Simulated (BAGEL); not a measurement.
**C4H4O (SMILES O=CC1=CC1): B3LYP/6-31G(d) (density fitting with qzvpp-jkfit, spherical functions)**

What is the energy change on altering one bond length of C4H4O at B3LYP/6-31G* (density fitting with qzvpp-jkfit, spherical functions)? 

Program for the calculation: BAGEL 1.2.2.

3 further runs of the same task are left out: 3 set aside as unsound or not needed. Runs told in other sessions of the task aren't counted.

**1. The system as given**

C4H4O has 9 atoms, charge 0, and is taken as a singlet. SMILES: `O=CC1=CC1`. The shape is that of a GFN2-xTB optimisation. This is one conformer, not always the lowest.

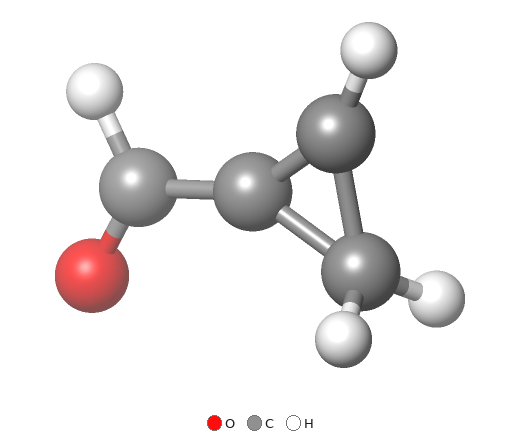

Viewed from a chosen angle; oxygen red, carbon grey, hydrogen white.

**2. The energy at B3LYP/6-31G(d) (density fitting with qzvpp-jkfit, spherical functions)**

job.json reads:

```json
{ "bagel" : [

{
  "title" : "molecule",
  "basis" : "6-31gs.json",
  "df_basis" : "qzvpp-jkfit",
  "angstrom" : "true",
  "geometry" : [
    { "atom" : "O", "xyz" : [       0.110130,       2.099980,       1.320380 ] },
    { "atom" : "C", "xyz" : [       0.256260,       1.598900,       0.234010 ] },
    { "atom" : "C", "xyz" : [       0.058610,       0.211690,      -0.082700 ] },
    { "atom" : "C", "xyz" : [       0.074130,      -0.759440,      -0.964250 ] },
    { "atom" : "C", "xyz" : [      -0.322130,      -1.155650,       0.421860 ] },
    { "atom" : "H", "xyz" : [       0.570280,       2.200380,      -0.644180 ] },
    { "atom" : "H", "xyz" : [       0.237220,      -1.107520,      -1.955060 ] },
    { "atom" : "H", "xyz" : [       0.376420,      -1.712440,       1.034430 ] },
    { "atom" : "H", "xyz" : [      -1.360930,      -1.375890,       0.635510 ] }
  ]
},

{
  "title" : "ks",
  "xc_func" : "b3lyp",
  "charge" : 0
},

{
  "title" : "print",
  "file" : "orbitals.molden",
  "orbitals" : "true"
}

]}
```

The basis set 6-31G* is read from a file made from the Basis Set Exchange's data (not shown).

Command:

```console
$ BAGEL_NUM_THREADS=1 BAGEL job.json > job.out
```

Log:

```text
* using 1 threads per process

  ===============================================================
  ===============================================================

  *** Geometry ***

  { "atom" : "O", "xyz" : [      0.208116,      3.968387,      2.495157 ] },
  { "atom" : "C", "xyz" : [      0.484261,      3.021483,      0.442215 ] },
  { "atom" : "C", "xyz" : [      0.110757,      0.400036,     -0.156280 ] },
  { "atom" : "C", "xyz" : [      0.140085,     -1.435134,     -1.822168 ] },
  { "atom" : "C", "xyz" : [     -0.608737,     -2.183862,      0.797200 ] },
  { "atom" : "H", "xyz" : [      1.077673,      4.158116,     -1.217324 ] },
  { "atom" : "H", "xyz" : [      0.448281,     -2.092909,     -3.694528 ] },
  { "atom" : "H", "xyz" : [      0.711331,     -3.236043,      1.954789 ] },
  { "atom" : "H", "xyz" : [     -2.571785,     -2.600055,      1.200940 ] },

  Number of auxiliary basis functions:      449

  Since a DF basis is specified, we compute 2- and 3-index integrals:
    o Being stored without compression. Storage requirement is 0.022 GB

  Number of basis functions:       78
  Number of electrons      :       36

    * METHOD: MOLECULE                             0.21

  *** Kohn-Sham DFT ***

    * Removing 17145 points whose weight is below 1.00e-10
    * Grid points: 117009

  === Nuclear Repulsion ===
   145.8935217867

       - DIIS with orbital gradients will be used.

  === KS iteration (b3lyp / 6-31gs.json) ===
      0       -193.90472438          0.14490854           0.35
      1       -167.09629509          0.17470859           0.36
      2       -144.49403731          0.22027531           0.34
      3       -208.99539879          0.16462032           0.32
      4       -228.39396888          0.04885281           0.33
      5       -226.78348472          0.07372602           0.32
      6       -229.35930860          0.03301448           0.33
      7       -229.72322765          0.02320897           0.33
      8       -229.92059489          0.00619383           0.33
      9       -229.93225639          0.00310436           0.33
     10       -229.93615485          0.00027755           0.33
     11       -229.93618095          0.00006432           0.33
     12       -229.93618187          0.00004091           0.32
     13       -229.93618254          0.00000730           0.31
     14       -229.93618255          0.00000504           0.33
     15       -229.93618256          0.00000248           0.33
     16       -229.93618256          0.00000069           0.32
     17       -229.93618256          0.00000035           0.33
     18       -229.93618256          0.00000014           0.33
     19       -229.93618256          0.00000006           0.32
     20       -229.93618256          0.00000002           0.33
     21       -229.93618256          0.00000004           0.32
     22       -229.93618256          0.00000000           0.32
    * SCF iteration converged.

    * Permanent dipole moment:
           (   -0.088725,     0.734703,     1.020919) a.u.

    * METHOD: KS                                   8.22

    * METHOD: PRINT                                0.01

  ===============================================================
```

Wall time 8.7 s (1 thread of Arm Neoverse V1, shared host); peak memory 0.42 GiB.

**3. The distorted shape at the same level**

input.json reads:

```json
{ "bagel": [

{
  "title": "molecule",
  "basis": "6-31gs.json",
  "df_basis": "qzvpp-jkfit",
  "angstrom": true,
  "geometry": [
    { "atom": "O", "xyz": [    0.066295,    2.250292,    1.646265 ] },
    { "atom": "C", "xyz": [    0.256260,    1.598900,    0.234010 ] },
    { "atom": "C", "xyz": [    0.058610,    0.211690,   -0.082700 ] },
    { "atom": "C", "xyz": [    0.074130,   -0.759440,   -0.964250 ] },
    { "atom": "C", "xyz": [   -0.322130,   -1.155650,    0.421860 ] },
    { "atom": "H", "xyz": [    0.570280,    2.200380,   -0.644180 ] },
    { "atom": "H", "xyz": [    0.237220,   -1.107520,   -1.955060 ] },
    { "atom": "H", "xyz": [    0.376420,   -1.712440,    1.034430 ] },
    { "atom": "H", "xyz": [   -1.360930,   -1.375890,    0.635510 ] }
  ]
},
{
  "title": "ks",
  "xc_func": "b3lyp"
},
{
  "title": "print",
  "file": "orbitals.molden",
  "orbitals": true
}

]}
```

The basis set 6-31G* is read from a file made from the Basis Set Exchange's data (not shown).

Command:

```console
$ BAGEL_NUM_THREADS=1 BAGEL input.json > input.out
```

Log:

```text
* using 1 threads per process

  ===============================================================
  ===============================================================

  *** Geometry ***

  { "atom" : "O", "xyz" : [      0.125279,      4.252436,      3.110990 ] },
  { "atom" : "C", "xyz" : [      0.484261,      3.021483,      0.442215 ] },
  { "atom" : "C", "xyz" : [      0.110757,      0.400036,     -0.156280 ] },
  { "atom" : "C", "xyz" : [      0.140085,     -1.435134,     -1.822168 ] },
  { "atom" : "C", "xyz" : [     -0.608737,     -2.183862,      0.797200 ] },
  { "atom" : "H", "xyz" : [      1.077673,      4.158116,     -1.217324 ] },
  { "atom" : "H", "xyz" : [      0.448281,     -2.092909,     -3.694528 ] },
  { "atom" : "H", "xyz" : [      0.711331,     -3.236043,      1.954789 ] },
  { "atom" : "H", "xyz" : [     -2.571785,     -2.600055,      1.200940 ] },

  Number of auxiliary basis functions:      449

  Since a DF basis is specified, we compute 2- and 3-index integrals:
    o Being stored without compression. Storage requirement is 0.022 GB

  Number of basis functions:       78
  Number of electrons      :       36

    * METHOD: MOLECULE                             0.21

  *** Kohn-Sham DFT ***

    * Removing 16668 points whose weight is below 1.00e-10
    * Grid points: 117486

  === Nuclear Repulsion ===
   138.2331691487

       - DIIS with orbital gradients will be used.

  === KS iteration (b3lyp / 6-31gs.json) ===
      0       -199.33328800          0.14106969           0.34
      1       -181.15453057          0.15429716           0.33
      2       -168.29612014          0.21804373           0.32
      3       -212.70566733          0.15225533           0.32
      4       -227.75054928          0.06052625           0.32
      5       -229.13364431          0.04270393           0.31
      6       -228.23565167          0.04934975           0.31
      7       -229.52357543          0.02712886           0.32
      8       -229.79064044          0.01130143           0.32
      9       -229.84120219          0.00295440           0.32
     10       -229.84333805          0.00204715           0.31
     11       -229.84487111          0.00036922           0.31
     12       -229.84489929          0.00028516           0.32
     13       -229.84493628          0.00011377           0.31
     14       -229.84494125          0.00001401           0.31
     15       -229.84494133          0.00000455           0.31
     16       -229.84494134          0.00000166           0.31
     17       -229.84494134          0.00000118           0.32
     18       -229.84494134          0.00000025           0.32
     19       -229.84494134          0.00000023           0.33
     20       -229.84494134          0.00000004           0.33
     21       -229.84494134          0.00000002           0.33
     22       -229.84494134          0.00000002           0.32
     23       -229.84494134          0.00000000           0.33
    * SCF iteration converged.

    * Permanent dipole moment:
           (   -0.109460,     1.115871,     1.442306) a.u.

    * METHOD: KS                                   8.31

    * METHOD: PRINT                                0.02

  ===============================================================
```

Run time: 8.7 s. Hardware: 1 thread of Arm Neoverse V1, shared host; peak memory 0.42 GiB.

**4. What came out**

Level: B3LYP/6-31G* (density fitting with qzvpp-jkfit, spherical functions).

| quantity | value |
| --- | --- |
| first shape: total energy | -229.93618 Eh |
| first shape: dipole moment | 3.20 D |
| first shape: HOMO energy | -7.07 eV |
| first shape: LUMO energy | -2.09 eV |
| first shape: HOMO–LUMO gap | 4.98 eV |
| distorted shape: total energy | -229.84494 Eh |
| distorted shape: dipole moment | 4.64 D |
| distorted shape: HOMO energy | -6.82 eV |
| distorted shape: LUMO energy | -3.33 eV |
| distorted shape: HOMO–LUMO gap | 3.49 eV |
| energy change with the O1–C2 bond stretched from 1.205 to 1.567 Å | 2.483 eV |

**Reading.** With the O1–C2 bond stretched from 1.205 to 1.567 Å the energy rises by 2.48 eV (57 kcal/mol). The first shape isn't relaxed at this level, so the change isn't measured from a minimum.
